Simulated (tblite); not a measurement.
## C₄H₇NO₃Si: nudged elastic band

System: C₄H₇NO₃Si.
Method: GFN2-xTB climbing-image nudged elastic band, gas phase (tblite 0.8.0).

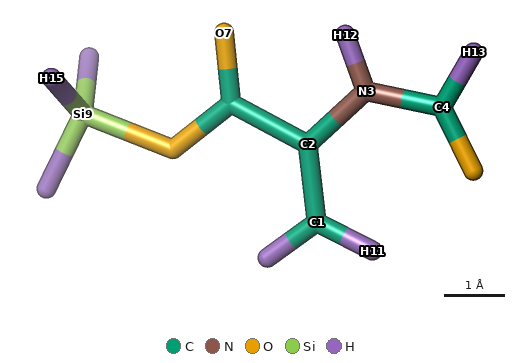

**Figure 1.** The structure as given in the input (stick view, seen at an oblique angle; atoms are numbered from 1 in the order of the input). Bond lengths as drawn: C–C 1.33 to 1.49 Å, C–H 1.07 to 1.11 Å, C–N 1.36 to 1.40 Å, C–O 1.20 to 1.31 Å, H–N 1.02 Å, H–Si 1.45 to 1.46 Å and O–Si 1.67 Å.

The input:
```
{"job": {"xc": "GFN2-xTB", "basis": "xTB", "kind": "neb"}, "charge": 0, "multiplicity": 1}
C     -0.592932    -0.312908    -1.517265
C     -0.666515    -0.125544    -0.198372
N     -1.828285    -0.139370     0.573743
C     -3.099295    -0.342738     0.150099
O     -3.453770    -0.549658    -0.980157
C      0.533717     0.131822     0.645438
O      0.449146     0.299948     1.842038
O      1.677019     0.162208    -0.001053
Si     3.129072     0.438912     0.777128
H      0.362187    -0.280495    -2.009344
H     -1.472800    -0.497086    -2.105974
H     -1.643084     0.027033     1.558207
H     -3.808249    -0.295658     0.997942
H      3.982534     0.357002    -0.398173
H      3.080522     1.756796     1.397696
H      3.343133    -0.621319     1.754011
```

The first line tells a small driver script what to run in tblite; the rest is the geometry in Å.

Run on 1 CPU thread, shared host.

Run as:
```bash
OMP_NUM_THREADS=1 python <driver script> task.json out
```

The program's output:
```
image   E - E0 / eV
  0       0.0000
  1       0.1238
  2       0.3516
  3       0.3186
  4       0.2234
  5       0.2046
  6       0.1796
```

Results in brief:

| quantity | value |
| --- | --- |
| outcome | converged |
| forward barrier | 0.352 eV |
| wall time | 1.8 s |
| peak memory | 0.2 GiB |

Hardware: one thread of Intel Xeon Platinum 8581C. The machine was shared with other jobs.
